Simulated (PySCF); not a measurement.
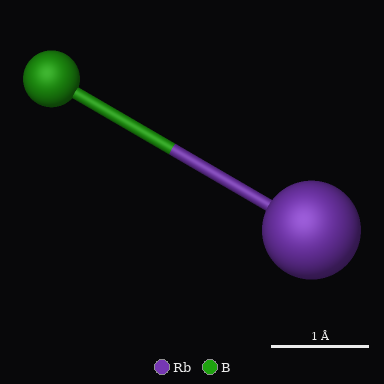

A diatomic species, drawn at its BP86/3-21G (UKS) bond length. State: neutral, triplet. Singly occupied orbitals: π↑ σ↑. Program: PySCF 2.14.0; non-relativistic.

Give the equilibrium distance, the harmonic wavenumber and the dissociation energy to ground-configuration atoms with BP86/3-21G (UKS); PBE/3-21G (UKS); SCS-MP2/3-21G (UHF); r2SCAN/3-21G (UKS).

The species is RbB.

```json
{"level": "BP86/3-21G (UKS)", "r_e (Å)": "3.129", "ω_e (cm⁻¹)": "200", "D_e (eV)": "0.85"}
{"level": "PBE/3-21G (UKS)", "r_e (Å)": "3.115", "ω_e (cm⁻¹)": "206", "D_e (eV)": "0.92"}
{"level": "SCS-MP2/3-21G (UHF)", "r_e (Å)": "3.329", "ω_e (cm⁻¹)": "123", "D_e (eV)": "0.08"}
{"level": "r2SCAN/3-21G (UKS)", "r_e (Å)": "3.131", "ω_e (cm⁻¹)": "213", "D_e (eV)": "0.94"}
```
